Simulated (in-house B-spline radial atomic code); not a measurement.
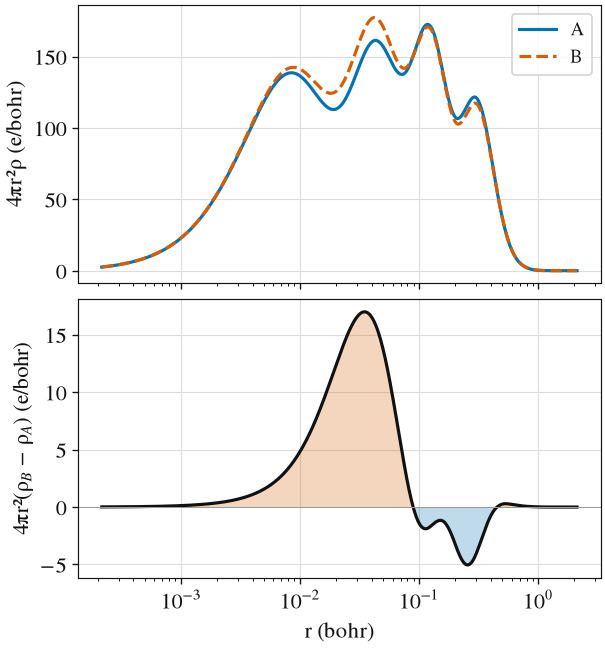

The uranium ion U³²⁺ was computed in two configurations: [He] 2s2 2p5 3s2 3p6 3d10 4s2 4p6 4d10 4f14 5s1 (2p1/2: 1, 2p3/2: 4); [Kr] 4d10 4f13 5s1 (4f5/2: 6, 4f7/2: 7). The calculation used an in-house B-spline radial code at this level: Dirac-Hartree-Fock, average of configuration, Fermi nucleus, basis-set limit.

The plot shows both radial densities and the radial density of run B less that of run A; on the logarithmic r axis, areas aren't charges.

### Assign A and B and describe the change of the density.

A is [He] 2s2 2p5 3s2 3p6 3d10 4s2 4p6 4d10 4f14 5s1 (2p1/2: 1, 2p3/2: 4); B is [Kr] 4d10 4f13 5s1 (4f5/2: 6, 4f7/2: 7). B holds 0.88 electrons more than A where the difference is positive (most at r = 0.035 bohr) and 0.88 electrons fewer where it is negative (most at r = 0.26 bohr), with no net change. The energy of B less that of A is −20.74 keV.

Cost: of two timed runs behind this, the shorter took 0.89 s of wall time and the longer 0.92 s, on one thread (processor not recorded).
